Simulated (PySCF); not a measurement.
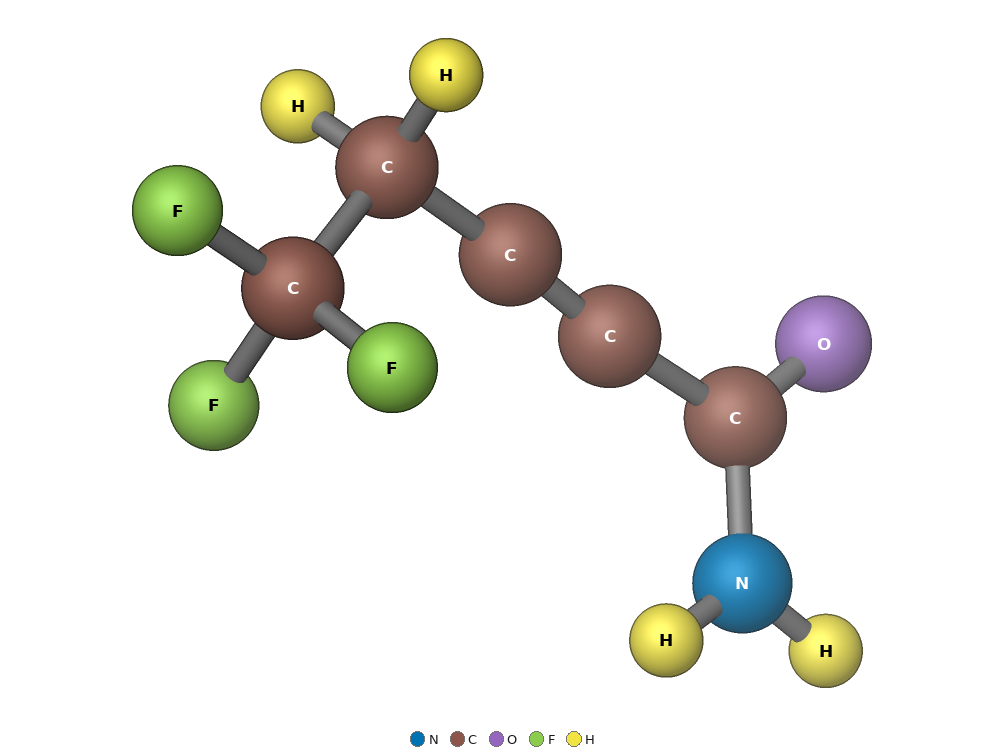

The computed structure is the end point of a GFN2-xTB optimisation. No frequency run is at hand to confirm it as a minimum. Method: B3LYP/def2-SVPD, gas phase (PySCF 2.14.0). Excitations: vertical, linear response.

Estimate the HOMO–LUMO gap.

Answer. 6.39 eV.

Estimate the HOMO energy (Kohn–Sham orbital).

Answer. −7.73 eV.

What is the lowest vertical singlet excitation?

Answer. 4.85 eV.

Give the dipole moment at this level.

Answer. 1.86 D.

Timing: the TDDFT B3LYP/def2-SVPD run behind this (14 atoms in its input) took 84 s of wall time on one thread (processor not recorded).
